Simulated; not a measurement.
# Hf2Cd (element-swapped structure): how the settings move a single-point run

Question: which choices in the input matter for Hf2Cd (element-swapped structure)?

Method: reference: DFT r2SCAN, plane waves, PAW, scalar-relativistic, no spin polarisation.

**1. The system as given**

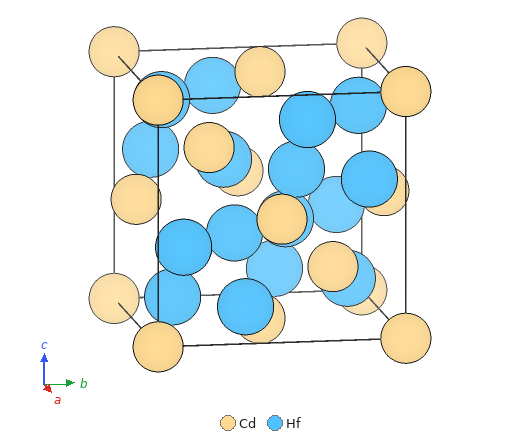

Start, viewed slightly off an axis; cadmium orange, hafnium blue. Atoms on the faces are drawn again on the opposite ones. The cell drawn here is the conventional one.

As a file:

```cif
data_structure
_symmetry_space_group_name_H-M 'P 1'
_symmetry_Int_Tables_number 1
_cell_length_a 5.4465
_cell_length_b 5.4465
_cell_length_c 5.4465
_cell_angle_alpha 60.000
_cell_angle_beta 60.000
_cell_angle_gamma 60.000
_cell_volume 114.24
loop_
_atom_site_label
_atom_site_type_symbol
_atom_site_fract_x
_atom_site_fract_y
_atom_site_fract_z
_atom_site_occupancy
Cd1 Cd 0.00000 0.00000 0.00000 1
Cd2 Cd 0.25000 0.25000 0.25000 1
Hf1 Hf 0.62500 0.62500 0.62500 1
Hf2 Hf 0.12500 0.62500 0.62500 1
Hf3 Hf 0.62500 0.62500 0.12500 1
Hf4 Hf 0.62500 0.12500 0.62500 1
```

**2. Reference**

Input file input.yaml:

```yaml
crystal:
  lattice:
    - [0.0, 3.851236, 3.851236]
    - [3.851236, 0.0, 3.851236]
    - [3.851236, 3.851236, 0.0]
  atoms:
    - { symbol: Cd, position: [0.0, 0.0, 0.0] }
    - { symbol: Cd, position: [0.25, 0.25, 0.25] }
    - { symbol: Hf, position: [0.625, 0.625, 0.625] }
    - { symbol: Hf, position: [0.125, 0.625, 0.625] }
    - { symbol: Hf, position: [0.625, 0.625, 0.125] }
    - { symbol: Hf, position: [0.625, 0.125, 0.625] }
  symmetry: { tolerance: 0.0003 }
kpoints:
  mp_grid: { grid: [4, 4, 4], shift: [0, 0, 0] }
magnetization:
  spin_polarized: false
scf:
  occupations: { method: fermi_dirac }
hamiltonian:
  pseudopotentials: { kind: paw }
  xc: r2scan
basis:
  ecutwfc: 500
output:
  forces: true
  stress: true
  eigenvalues: true
```

The run is started by

```bash
$ dft run input.yaml --threads 1 --pin off --max-ram 2560MiB --backend cpu --events-out ev --progress --plain --runs-dir out
```

Standard output, cut to the lines that bear on the results:

```text
Warning: RAYON_NUM_THREADS=1 ignored (pool sized by the plan → 1); use --threads N
[...]
Pseudopotentials: kind: paw
Pseudopotential: Cd, paw, valence charge 20, recommended cutoff 500 eV (meta_gga), Cd.paw
Pseudopotential: Hf, paw, valence charge 26, recommended cutoff 500 eV (meta_gga), Hf.paw
Functional definition: r2SCAN
[...]
Crystal: 6 atoms, lattice volume = 114.243 Å³
Basis set: ecut = 500 eV, 2891 PW (Γ), exchange–correlation on 160×160×160 points (64 copies of the dense FFT grid, shifted against one another)
Bands: 87, of which v1, the nominal top of the filled ones, is band 72 counted from 1 (71 counted from 0)
Symmetry: 48 space group operations
Space group: Fd-3m (ITA 227), of the structure as read, at distance tolerance 1.5e-3 Å
k-points: 8 of 64
[...]
SCF iter   1: F=—  HF=-79464.788112 eV  |F-HF|=—  |Δ(HF+E_count)|=         —  Δρ=1.01e-2  dr2=1.07e-1  dr2_τ=1.15e-1  ethr=1.77e-3  ⟨swp⟩=5.0  Hψ=2047  notcnv=0  defer=14
[...]
SCF iter   9: F=-79465.044968 eV  HF=-79465.044968 eV  |F-HF|=1.76e-8  |Δ(HF+E_count)|=   1.90e-7  Δρ=4.34e-6  dr2=2.77e-8  dr2_τ=3.99e-9  ethr=6.94e-11  ⟨swp⟩=8.9  Hψ=2794  notcnv=0
[...]
SCF converged after 9 iterations
Free energy (F): -79465.044968 eV
[...]
E sigma→0 (E₀):  -79464.963498 eV
Entropy (-TS):   -0.162940 eV (-27.157 meV/atom)
Fermi energy:    21.204431 eV
[...]
--- Forces (eV/Å), atoms counted from 1 ---
  atom   1  Cd    -0.00000000    -0.00000000     0.00000000
  atom   2  Cd    -0.00000000    -0.00000000     0.00000000
  atom   3  Hf     0.00000000    -0.00000000     0.00000000
  atom   4  Hf     0.00000000    -0.00000000    -0.00000000
  atom   5  Hf     0.00000000    -0.00000000    -0.00000000
  atom   6  Hf     0.00000000    -0.00000000    -0.00000000
[...]
--- Stress (GPa, compression-positive) ---
       16.422978       0.000000       0.000000
       -0.000000      16.422978      -0.000000
       -0.000000       0.000000      16.422978
  P = ⅓ Tr σ = 16.4230 GPa (164.230 kbar)
--- Band table (eV; the first three rows and the last of 8) ---
[...]
```

It took 5 s on 1 thread of AMD EPYC 9R45 (Zen 5), shared host; peak memory 0.77 GiB.

**3. Changing settings: mp_grid.grid [3, 3, 3], lower_state_search light, pseudopotentials.kind nc, pseudopotentials.accuracy standard**

input.yaml: that of step 2 with these lines changed.

```diff
@@ -14,3 +14,3 @@
 kpoints:
-  mp_grid: { grid: [4, 4, 4], shift: [0, 0, 0] }
+  mp_grid: { grid: [3, 3, 3], shift: [0, 0, 0] }
 magnetization:
@@ -19,4 +19,5 @@
   occupations: { method: fermi_dirac }
+  lower_state_search: light
 hamiltonian:
-  pseudopotentials: { kind: paw }
+  pseudopotentials: { kind: nc, accuracy: standard }
   xc: r2scan
```

The run is started by

```bash
$ dft run input.yaml --threads 1 --pin off --max-ram 2560MiB --backend cpu --events-out ev --progress --plain --runs-dir out
```

Standard output:

```text
Warning: basis.ecutwfc = 500 eV is below the records' recommended 1387.780699 eV, and the density's cutoff is lower with it unless basis.ecutrho_ratio is high enough to keep the records' density cutoff: compare with a run at a higher cutoff
Warning: hamiltonian.xc reads the kinetic-energy density τ on the library's norm-conserving files, and those of Cd, Hf were made for PBE. This build holds files of Cd, Hf that were made for r²SCAN, which a deck under this functional can read where it names no table (hamiltonian.pseudopotentials.accuracy or source), types no xc_functional and has no exact exchange, max_exx_coeff or level of output.embedding that keeps them out. To compare such runs, type hamiltonian.pseudopotentials: {kind: paw, frozen_core: stored} on both or, where PAW refuses one, {kind: nc, accuracy: standard}
Warning: RAYON_NUM_THREADS=1 ignored (pool sized by the plan → 1); use --threads N
Engine: dft, x86_64-unknown-linux-gnu
Pseudopotentials: kind: nc
Pseudopotential: Cd, nc, valence charge 20, recommended cutoff 1387.780699 eV (normal), Cd.nc.paw (PseudoDojo's, or run here from an input of PseudoDojo's; its table is named by hamiltonian.pseudopotentials.accuracy)
Pseudopotential: Hf, nc, valence charge 12, recommended cutoff 789.130201 eV (normal), Hf.nc.paw (PseudoDojo's, or run here from an input of PseudoDojo's; its table is named by hamiltonian.pseudopotentials.accuracy)
[... 1 set-up line as earlier in the session ...]
  parameter k0 = 0.174
  parameter k1 = 0.065
  parameter a1 = 4.9479
  exchange = r2scan_x(k0 = k0, k1 = k1, a1 = a1)
  correlation = r2scan_c
Crystal: 6 atoms, lattice volume = 114.243 Å³
Basis set: ecut = 500 eV, 2891 PW (Γ), exchange–correlation on 160×160×160 points (64 copies of the dense FFT grid, shifted against one another)
Bands: 53, of which v1, the nominal top of the filled ones, is band 44 counted from 1 (43 counted from 0)
[... 2 set-up lines as earlier in the session ...]
k-points: 4 of 27
Non-local potential: Cd, projectors of the file, l = 0: 2, l = 1: 2, l = 2: 2
Non-local potential: Hf, projectors of the file, l = 0: 2, l = 1: 2, l = 2: 2, l = 3: 2
Initial density: superposition of atomic densities (chi_scale 0.1, normalization cell, long waves kept (reshape's long-wave potential 0.00 eV rms))
Initial wavefunctions: pseudopotential atomic-orbital guess
Functional: x = r2scan, c = r2scan; τ floored in thin density (d = 2e-4 eV/Å³)
SCF iter   1: F=—  HF=-15813.217385 eV  |F-HF|=—  |Δ(HF+E_count)|=         —  Δρ=2.79e-1  dr2=1.09e2  dr2_τ=2.52e2  ethr=3.10e-3  ⟨swp⟩=7.0  Hψ=932  notcnv=0
preconditioner: auto → Kerker (q_TF=auto, 2.612 Å⁻¹)  [metal: Δε(μ)=0.064 eV  Ē_g=4.824 eV  σ=0.100 eV  W_gap=0.16  n_scr=26 (ndim 8)  ℏωp=22.0 eV  f_vac=0.000  D(μ)=7.79/eV (n_scr^D=64)]
SCF iter   2: F=—  HF=-15793.622260 eV  |F-HF|=—  |Δ(HF+E_count)|=    1.96e1  Δρ=8.89e-2  dr2=7.55e0  dr2_τ=4.01e1  ethr=3.10e-3  ⟨swp⟩=4.2  Hψ=611  notcnv=0  defer=3
SCF iter   3: F=—  HF=-15793.605068 eV  |F-HF|=—  |Δ(HF+E_count)|=   1.72e-2  Δρ=4.00e-2  dr2=2.22e0  dr2_τ=1.62e0  ethr=3.10e-3  ⟨swp⟩=3.2  Hψ=332  notcnv=0  defer=1
SCF iter   4: F=—  HF=-15793.426429 eV  |F-HF|=—  |Δ(HF+E_count)|=   1.79e-1  Δρ=6.43e-3  dr2=3.17e-2  dr2_τ=1.52e-2  ethr=2.52e-3  ⟨swp⟩=3.2  Hψ=343  notcnv=0  defer=1
SCF iter   5: F=—  HF=-15793.433223 eV  |F-HF|=—  |Δ(HF+E_count)|=   6.79e-3  Δρ=1.64e-3  dr2=3.22e-3  dr2_τ=1.11e-3  ethr=3.60e-5  ⟨swp⟩=3.0  Hψ=477  notcnv=0  defer=1
SCF iter   6: F=—  HF=-15793.433610 eV  |F-HF|=—  |Δ(HF+E_count)|=   3.87e-4  Δρ=5.84e-4  dr2=1.40e-4  dr2_τ=1.41e-4  ethr=3.66e-6  ⟨swp⟩=2.0  Hψ=352  notcnv=0  defer=1
SCF iter   7: F=—  HF=-15793.433613 eV  |F-HF|=—  |Δ(HF+E_count)|=   2.40e-6  Δρ=1.23e-4  dr2=1.69e-5  dr2_τ=1.02e-6  ethr=1.59e-7  ⟨swp⟩=2.0  Hψ=391  notcnv=0  defer=1
SCF iter   8: F=—  HF=-15793.433627 eV  |F-HF|=—  |Δ(HF+E_count)|=   1.42e-5  Δρ=3.00e-5  dr2=5.09e-7  dr2_τ=2.94e-7  ethr=1.92e-8  ⟨swp⟩=2.0  Hψ=355  notcnv=0  defer=1
SCF iter   9: F=-15793.433627 eV  HF=-15793.433627 eV  |F-HF|=1.89e-8  |Δ(HF+E_count)|=   2.71e-7  Δρ=7.59e-6  dr2=4.22e-8  dr2_τ=8.92e-9  ethr=1.14e-10  ⟨swp⟩=13.0  Hψ=1261  notcnv=0
SCF 1 converged in 9 iterations: F = -15793.433627 eV  dr2 = 4.22e-8
SCF converged after 9 iterations
Free energy (F): -15793.433627 eV
Harris-Foulkes:  -15793.433627 eV  (|F-HF|=1.89e-8)
Internal energy: -15793.278465 eV  (E = F + TS)
E sigma→0 (E₀):  -15793.356046 eV
Entropy (-TS):   -0.155162 eV (-25.860 meV/atom)
Fermi energy:    17.059433 eV
--- Per-component energies (eV) ---
  E_band       = -1252.442649
  E_kinetic    = 4850.622475
  E_local      = -11048.720697  (includes V_loc(G=0)·N_el)
  E_nonlocal   = 569.120197
  E_hartree    = 3329.360994
  E_xc         = -3062.886904
  E_vxc        = -2420.923043  (∫ρ·V_xc dr)
  E_vtau       = 138.733325  (kinetic-family band-sum trace: ∫τ·v_τ [+ j·A + Jᵃ·Aᵃ] dr)
  E_ewald      = -10430.774532
  E_smearing   = -0.155162  (= −TS)
  E_closure    = 0.000000  (closes the sum)
  Σ components = -15793.433627   (vs F -15793.433627, Δ=0.00e0)
--- Forces (eV/Å), atoms counted from 1 ---
  atom   1  Cd     0.00000000     0.00000000    -0.00000000
  atom   2  Cd     0.00000000    -0.00000000     0.00000000
  atom   3  Hf     0.00000000    -0.00000000     0.00000000
  atom   4  Hf     0.00000000    -0.00000000     0.00000000
  atom   5  Hf     0.00000000    -0.00000000     0.00000000
  atom   6  Hf     0.00000000     0.00000000    -0.00000000
  max |Σ_I F_I| component: 2.78e-17 eV/Å
--- Stress (GPa, compression-positive) ---
       16.066300      -0.000000       0.000000
       -0.000000      16.066300      -0.000000
        0.000000      -0.000000      16.066300
  P = ⅓ Tr σ = 16.0663 GPa (160.663 kbar)
--- Band table (eV) ---
  k-point 0: bands = ["-88.7831", "-88.2660", "-53.3579", "-53.3579", "-53.3579", "-53.3498", "-53.3498", "-53.3498", "-46.2821", "-46.0011", "-46.0011", "-46.0011", "-15.8980", "-14.7563", "-14.7563", "-14.7563", "-14.3943", "-14.3943", "-13.4584", "-13.4584", "-13.4584", "-13.1176", "-13.1176", "-13.1176", "7.7636", "7.7636", "7.9712", "7.9712", "7.9712", "8.0430", "8.0430", "8.0430", "8.2500", "8.2500", "8.6266", "11.8505", "13.7505", "13.7505", "13.7505", "14.6843", "14.6843", "14.6843", "16.4551", "16.4551", "17.8648", "18.7366", "18.7366", "18.7366", "22.1515", "22.1515", "22.1515", "22.1721", "22.1721"]
  k-point 1: bands = ["-88.6415", "-88.4946", "-53.3574", "-53.3559", "-53.3559", "-53.3526", "-53.3517", "-53.3517", "-46.2382", "-46.0490", "-46.0012", "-46.0012", "-15.5732", "-14.6252", "-14.6252", "-14.5964", "-14.2545", "-14.2545", "-13.7398", "-13.7266", "-13.7266", "-13.4585", "-13.1672", "-13.1672", "7.7642", "7.7642", "7.8465", "7.9168", "7.9168", "8.0306", "8.0886", "8.0886", "8.1557", "8.1557", "9.8375", "12.4344", "12.9562", "14.4922", "14.6756", "14.6756", "15.2360", "15.2360", "16.7047", "16.7047", "17.3543", "18.2527", "18.2527", "19.0729", "19.7517", "19.7517", "21.0914", "21.8127", "22.0783"]
  k-point 2: bands = ["-88.7211", "-88.4413", "-53.3583", "-53.3574", "-53.3574", "-53.3515", "-53.3502", "-53.3502", "-46.2139", "-46.0714", "-46.0027", "-46.0027", "-15.3906", "-14.7968", "-14.4324", "-14.4324", "-14.3682", "-14.1756", "-13.7675", "-13.7321", "-13.7321", "-13.7066", "-13.2274", "-13.2274", "7.5886", "7.8601", "7.8601", "7.8720", "7.9573", "8.0382", "8.0382", "8.0556", "8.1066", "8.2602", "10.2602", "12.8409", "13.3794", "14.4981", "14.4981", "14.7980", "15.3174", "15.3174", "16.0368", "17.2682", "17.7304", "17.9889", "18.3751", "18.3751", "18.6607", "20.1479", "20.1479", "20.4647", "21.7092"]
  k-point 3: bands = ["-88.6785", "-88.4950", "-53.3574", "-53.3566", "-53.3550", "-53.3533", "-53.3512", "-53.3502", "-46.1790", "-46.1059", "-46.0053", "-46.0006", "-15.1820", "-14.6809", "-14.4429", "-14.3822", "-14.3450", "-14.2680", "-13.8399", "-13.8219", "-13.7773", "-13.6604", "-13.4384", "-13.2242", "7.7058", "7.7764", "7.7892", "7.9039", "7.9152", "7.9242", "8.0175", "8.1328", "8.1829", "8.2274", "11.6426", "12.3008", "12.5502", "14.6462", "14.7921", "14.8166", "16.2328", "16.4422", "16.4900", "16.6607", "17.1317", "17.2665", "17.3951", "18.0352", "18.9320", "19.9613", "20.2780", "20.5437", "20.7422"]
```

Run time: 2.1 s. Hardware: 1 thread of AMD EPYC 9R45 (Zen 5), shared host; peak memory 0.55 GiB.

After a change of potentials the difference of the totals has no physical meaning; the pressure goes from 16.4 to 16.1 GPa. The k-point mesh and search for lower states changed too. The cutoff is far under what these potentials recommend, so these values carry a basis error that can be large. Cost: 2.1 s against 5 s.

**4. Changed: starting moments, spin_polarized true**

Input file input.yaml:

```yaml
crystal:
  lattice:
    - [0.0, 3.851236, 3.851236]
    - [3.851236, 0.0, 3.851236]
    - [3.851236, 3.851236, 0.0]
  atoms:
    - { symbol: Cd, position: [0.0, 0.0, 0.0], spin: 0.5 }
    - { symbol: Cd, position: [0.25, 0.25, 0.25], spin: -4.0 }
    - { symbol: Hf, position: [0.625, 0.625, 0.625], spin: 0.5 }
    - { symbol: Hf, position: [0.125, 0.625, 0.625], spin: -0.5 }
    - { symbol: Hf, position: [0.625, 0.625, 0.125], spin: 0.5 }
    - { symbol: Hf, position: [0.625, 0.125, 0.625], spin: -4.0 }
  symmetry: { tolerance: 0.0003 }
kpoints:
  mp_grid: { grid: [4, 4, 4], shift: [0, 0, 0] }
magnetization:
  spin_polarized: true
scf:
  occupations: { method: fermi_dirac }
hamiltonian:
  pseudopotentials: { kind: paw }
  xc: r2scan
basis:
  ecutwfc: 500
output:
  forces: true
  stress: true
  eigenvalues: true
```

The run is started by

```bash
$ dft run input.yaml --threads 1 --pin off --max-ram 2560MiB --backend cpu --events-out ev --progress --plain --runs-dir out
```

Standard output, cut to the lines that bear on the results:

```text
Warning: where an SCF of this run starts from atoms to list the orders of its open shells, Hf (site 5, from 0) starts with -2.00 μB on its 5d shell, in the place of the -4.00 μB that the deck gives it: its open shells can hold no more by Hund's first rule. To start from spheres of the [...]
Warning: RAYON_NUM_THREADS=1 ignored (pool sized by the plan → 1); use --threads N
[...]
[... 4 set-up lines as earlier in the session ...]
[...]
Crystal: 6 atoms, lattice volume = 114.243 Å³
Basis set: ecut = 500 eV, 2891 PW (Γ), exchange–correlation on 160×160×160 points (64 copies of the dense FFT grid, shifted against one another)
Bands: 93, of which v1, the nominal top of the filled ones, is band 72 counted from 1 (71 counted from 0)
Symmetry: 2 space group operations
Space group: Cm (ITA 8), of the structure as read, at distance tolerance 1.5e-3 Å
Magnetic group: BNS 8.32 (UNI 39), of the structure as read, at distance tolerance 1.5e-3 Å
k-points: 24 of 64 (time reversal used)
[...]
WARN: the starting moments were not kept: the SCF closed with an absolute magnetisation of 3.7e-5 μB, where they sum to 10 μB in size (6 sites). That is at most 0.1 of that sum. Measured as dr2_m measures the in/out step, that magnetisation stands 7.7e-11 eV from none, at or under the [...]
SCF converged after 20 iterations
Magnetization: 0.0000 μB (72.0000 up, 72.0000 down)
Absolute magnetization: 0.0000 μB (∫|ρ↑−ρ↓|, with the PAW one-centre terms)
Spin contamination: 0.0000 ħ² per cell (⟨S²⟩ above its minimum at these occupations)
Per-site moments (μB) at R_I (Å): [(1.9605181616501586e-6, 1.317226431583133), (-1.640016438879702e-6, 1.317226431583133), (7.45165582386976e-7, 1.1233344752642738), (-1.3362635207797407e-6, 1.1233344752642738), (7.451655825408912e-7, 1.1233344752642738), (-3.988691314330398e-6, [...]
Free energy (F): -79465.044968 eV
[...]
E sigma→0 (E₀):  -79464.963496 eV
Entropy (-TS):   -0.162944 eV (-27.157 meV/atom)
Fermi energy:    21.204460 eV
[...]
--- Forces (eV/Å), atoms counted from 1 ---
  atom   1  Cd     0.00000000    -0.00000000     0.00000000
  atom   2  Cd     0.00000000    -0.00000000    -0.00000003
  atom   3  Hf    -0.00000003     0.00000008    -0.00000004
  atom   4  Hf    -0.00000007     0.00000007    -0.00000011
  atom   5  Hf    -0.00000008     0.00000003    -0.00000004
  atom   6  Hf     0.00000005    -0.00000005    -0.00000005
[...]
--- Stress (GPa, compression-positive) ---
       16.423357       0.000040      -0.000034
        0.000040      16.423357       0.000034
       -0.000034       0.000034      16.423354
  P = ⅓ Tr σ = 16.4234 GPa (164.234 kbar)
--- Band table (eV; the first three rows and the last of 48) ---
[...]
```

It took 3.6 min on 1 thread of AMD EPYC 9R45 (Zen 5), shared host; peak memory 1.2 GiB.

With the changed spin polarisation the energy stays within 0.5 meV/atom: no moment survives, so both runs end on the same non-magnetic state.

(Part 1 of 2 ends here.)
